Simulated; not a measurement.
A series of calculations on C3H5ClOS

### Relaxation

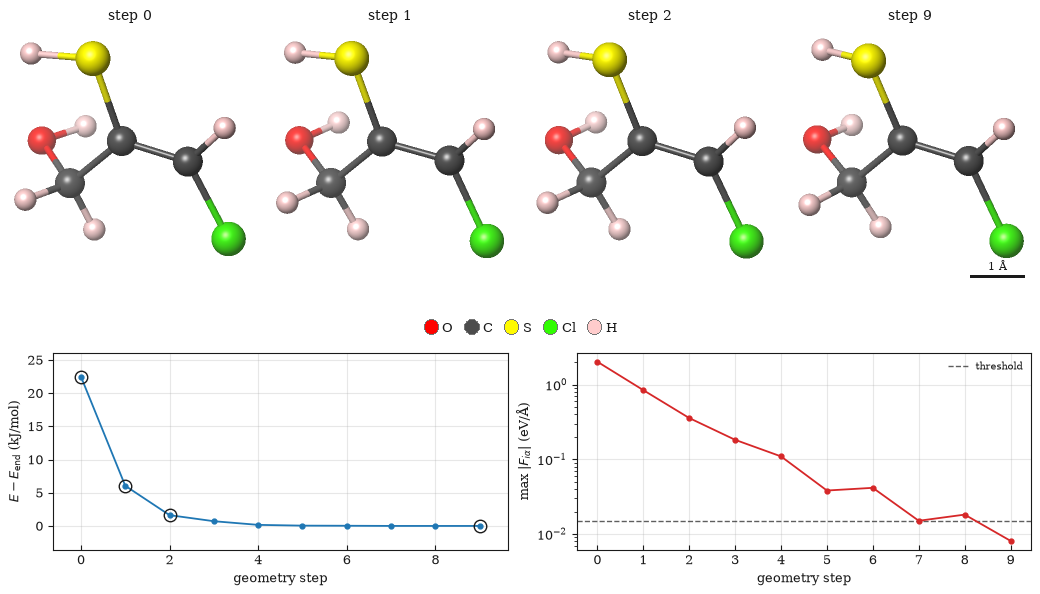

Frames of a relaxation of C$_{3}$H$_{5}$ClOS, marked on the history of the run. Style: ball-and-stick. Shown at a tilt.

The run was meant to prepare an end point of a later path (torsion) calculation, from a guessed geometry; whether the relaxed structure still is that end point isn't judged here.

All numbers below come from RKS CAM-B3LYP/def2-SVP. Settings: no spin polarisation; force threshold 0.015 eV/Å; at most 40 steps.

What happens along the run?

An H atom moves most after the best rigid fit: 0.30 Å. Largest moves by element: H 0.30 Å, O 0.12 Å, S 0.10 Å, C 0.07 Å, Cl 0.06 Å. Some distances before and after: H–O 1.019 → 0.965 Å, H–S 1.392 → 1.350 Å, C–H 1.066 → 1.101 Å, C–Cl 1.713 → 1.736 Å. Bond angles that change, for instance: C–O–H 103.6° → 108.3°, S–C–C 115.2° → 118.9°, O–C–C 109.6° → 112.5°. The energy falls by 22.5 kJ/mol in 9 geometry steps. The largest force component goes from 2 to 0.0081 eV/Å. From step 0 to 1: an H atom moves most (0.15 Å), energy −16.4 kJ/mol. From step 1 to 2: an H atom moves most (0.08 Å), energy −4.43 kJ/mol. From step 2 to 9: an H atom moves most (0.10 Å), energy −1.63 kJ/mol.

| step | E − E(0), kJ/mol | largest force component, eV/Å |
| --- | --- | --- |
| 0 | 0.00 | 2.0277 |
| 1 | -16.43 | 0.8452 |
| 2 | -20.86 | 0.3576 |
| 3 | -21.77 | 0.1826 |
| 4 | -22.32 | 0.1095 |
| 5 | -22.44 | 0.0382 |
| 6 | -22.46 | 0.0415 |
| 7 | -22.48 | 0.0150 |
| 8 | -22.48 | 0.0182 |
| 9 | -22.48 | 0.0081 |

### Relaxation

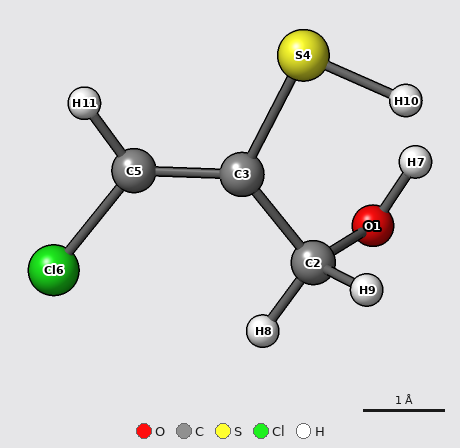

Starting structure of C3H5ClOS. A ball-and-stick model, seen at a tilt.

The run was meant to prepare an end point of a later path (torsion) calculation, from a guessed geometry; whether the relaxed structure still is that end point isn't judged here.

All numbers below come from RKS CAM-B3LYP/def2-SVP.

Input file:
```yaml
crystal:
  periodic: [false, false, false]
  atoms:
    - { symbol: O, position_ang: [-1.4718, -1.2172, -0.0304] }
    - { symbol: C, position_ang: [-0.3685, -0.661, -0.7019] }
    - { symbol: C, position_ang: [0.414, 0.1855, 0.2394] }
    - { symbol: S, position_ang: [-0.35903, 1.65326, 0.91459] }
    - { symbol: C, position_ang: [1.62715, -0.10326, 0.73948] }
    - { symbol: Cl, position_ang: [2.58112, -1.46554, 0.32736] }
    - { symbol: H, position_ang: [-1.9938, -0.4025, 0.2898] }
    - { symbol: H, position_ang: [0.2685, -1.4919, -1.0572] }
    - { symbol: H, position_ang: [-0.7005, -0.0953, -1.5428] }
    - { symbol: H, position_ang: [-1.41046, 1.67353, 0.00304] }
    - { symbol: H, position_ang: [2.17174, 0.5651, 1.4342] }
basis:
  gaussian: { orbitals: def2-SVP }
hamiltonian:
  xc: cam_b3lyp
relax:
  f_tol: 0.015
  max_steps: 40
```

Command:
```bash
dft run input.yaml --threads 2 --pin off --max-ram 3072MiB --backend cpu --events-out ev --progress --plain --runs-dir out
```

Where does the relaxation end?

H10 moves most after the best rigid fit: 0.68 Å. By element the largest moves are H 0.68 Å, S 0.35 Å, Cl 0.19 Å, O 0.15 Å, C 0.11 Å. Some distances before and after: O1–H7 1.019 → 0.968 Å, C2–H9 1.066 → 1.111 Å, S4–H10 1.392 → 1.353 Å, C2–C3 1.488 → 1.508 Å. Bond angles that change, for instance: C2–O1–H7 103.6° → 107.5°, C3–C2–H9 111.1° → 107.9°, O1–C2–C3 109.6° → 112.7°. Among other motions, groups turn about C3–S4 by about 50°. The energy falls by 0.322 eV in 11 geometry steps. The largest force component goes from 2.1 to 0.012 eV/Å. Cost: 56 s on 2 threads of Arm Neoverse V1, on a shared host, peak memory 0.35 GiB.

Final geometry:

```xyz
11

O    -1.5751   -1.2852   -0.1064
C    -0.4114   -0.7463   -0.6645
C     0.3446    0.1300    0.3019
S    -0.5950    1.4478    1.0608
C     1.6060   -0.0338    0.7038
Cl    2.6257   -1.3354    0.1945
H    -2.0308   -0.5719    0.3628
H     0.2297   -1.5809   -0.9775
H    -0.6302   -0.1439   -1.5720
H    -0.8957    2.1041   -0.0840
H     2.0907    0.6562    1.3961
```

After the run, drawn alike:

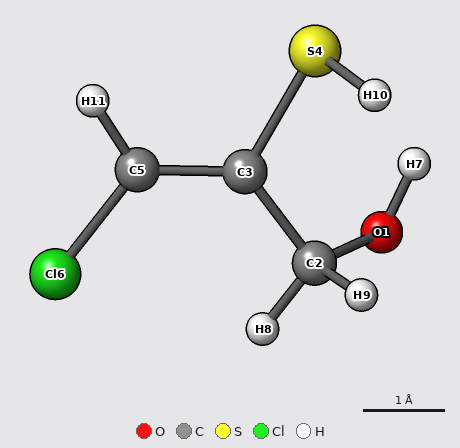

### Path

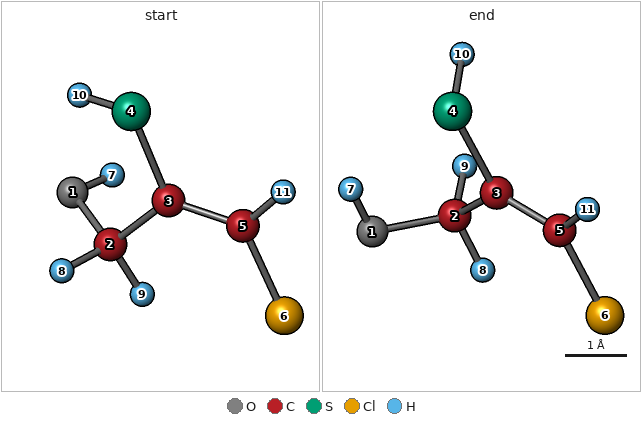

The two relaxed end points of a path for C$_{3}$H$_{5}$ClOS. Style: ball-and-stick. Shown at a tilt.

Method: RKS CAM-B3LYP/def2-SVP.

Settings: 7 movable images; climbing image; force threshold 0.05 eV/Å; iteration limit 54.

Start:
```xyz
11

O    -1.4032   -1.3097   -0.0131
C    -0.3687   -0.6283   -0.6834
C     0.4822    0.1970    0.2527
S     1.0531   -0.6259    1.7160
C     0.8715    1.4548    0.0246
Cl    0.5017    2.3405   -1.4222
H    -2.0529   -0.6594    0.2821
H     0.2621   -1.4036   -1.1456
H    -0.7527    0.0171   -1.4890
H    -0.0078   -1.4594    1.7665
H     1.4799    2.0198    0.7321
```

End:
```xyz
11

O    -0.5484   -1.7549   -0.8407
C    -0.7469   -0.3833   -0.6521
C     0.2952    0.2369    0.2436
S     0.5158   -0.5387    1.8391
C     1.1161    1.2410   -0.0686
Cl    1.1532    2.0197   -1.6131
H    -0.3568   -2.1434    0.0248
H    -0.7148    0.1002   -1.6373
H    -1.7452   -0.1677   -0.2145
H    -0.7382   -0.3145    2.2960
H     1.8354    1.6478    0.6435
```

Predict the minimum-energy path and its barrier.

Answer. Forward barrier 21.7 kJ/mol, backward barrier 14.5 kJ/mol, with image 5 at the top; the reaction energy is +7.2 kJ/mol. The motion is a rotation about the C2–C3 bond by about 105°, with a turn of about 30° about C3–S4. No bond forms or breaks between the ends. Among the angles between lasting bonds that change up to the highest image: C2–C3–S4 116.1° → 120.4°, C3–S4–H10 93.7° → 97.5°. The band converged in 24 iterations, with a climbing image at the top. At the top, the vibrational analysis gives one imaginary mode (180i cm⁻¹), as a transition state must have.

Energies of the converged images:

```csv
image,path (Å),E (kJ/mol)
0,0.00,0.0
1,0.54,1.5
2,1.07,4.9
3,1.61,11.7
4,2.16,18.9
5,2.70,21.7
6,3.44,17.0
7,4.17,10.2
8,4.91,7.2
```

The geometry at the top of the path:

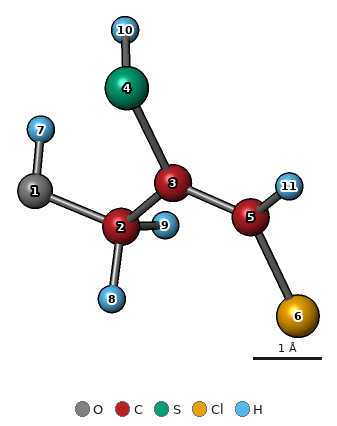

Cost: 12 min on 2 threads of Arm Neoverse V1, with other jobs on the host, peak memory 0.35 GiB.
